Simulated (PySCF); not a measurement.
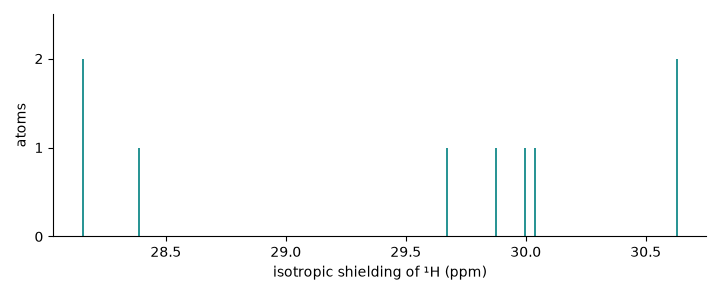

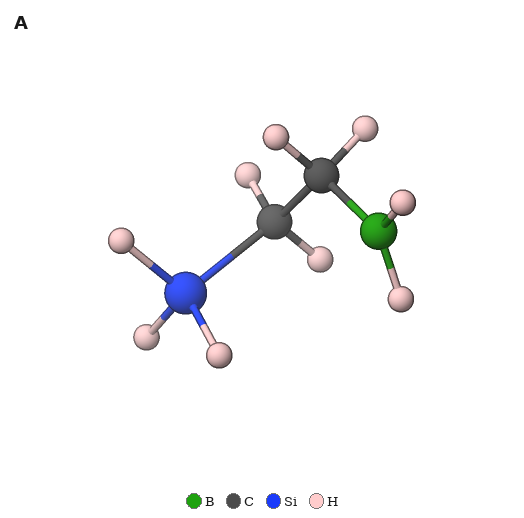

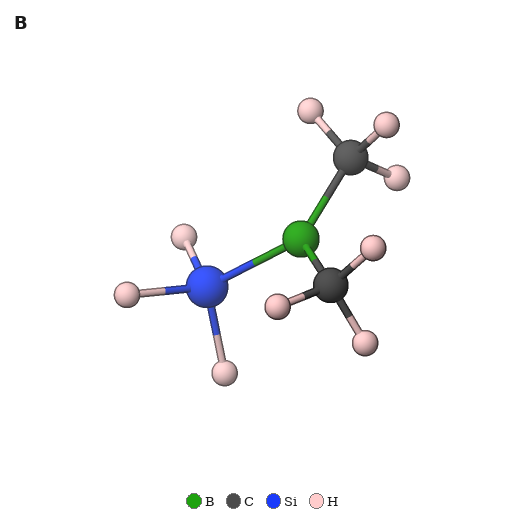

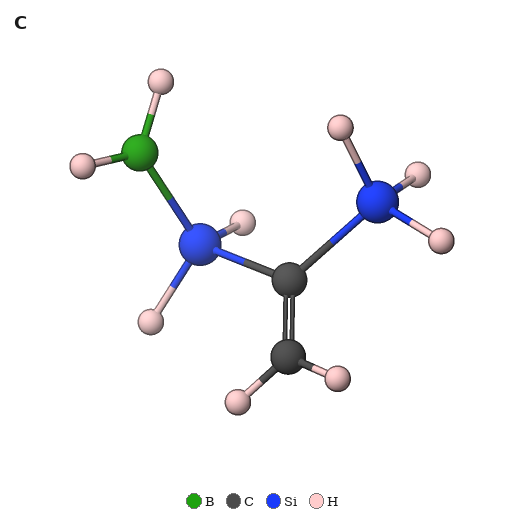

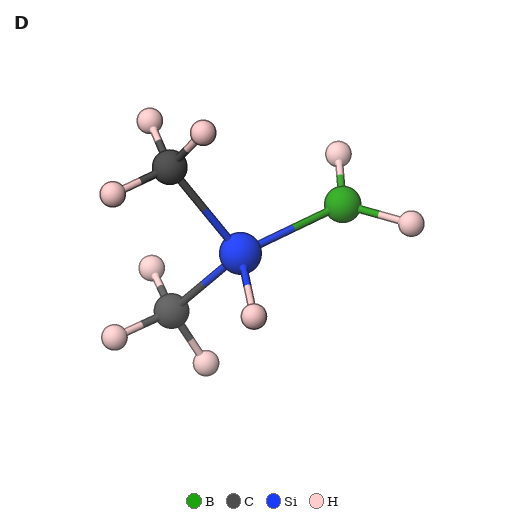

The sticks are computed shieldings of one of the molecules, for one fixed geometry (GFN2-xTB) with near-equal lines merged to their mean. Low shielding means a high chemical shift. Method: GIAO PBE0/pcSseg-1 NMR shielding, non-relativistic, gas phase (PySCF 2.14.0).

Which molecule gives this pattern?

Answer. B, `CB(C)[SiH3]`. Its 9 H atoms give lines at 28.15 (2 atoms), 28.39, 29.67, 29.88, 30.00, 30.04, 30.63 (2 atoms) ppm.

The geometry is semi-empirical. Around B, Si such bond lengths and angles can be off by a tenth of an ångström or more and by several degrees, and values that hang on the shape move with them.

Time and hardware: 4 timed runs behind this (PBE0/pcSseg-1 NMR shielding; inputs of 13 to 14 atoms) needed 16 to 25 s of wall time each, on one thread of Arm Neoverse V1. The hosts were shared with other jobs.
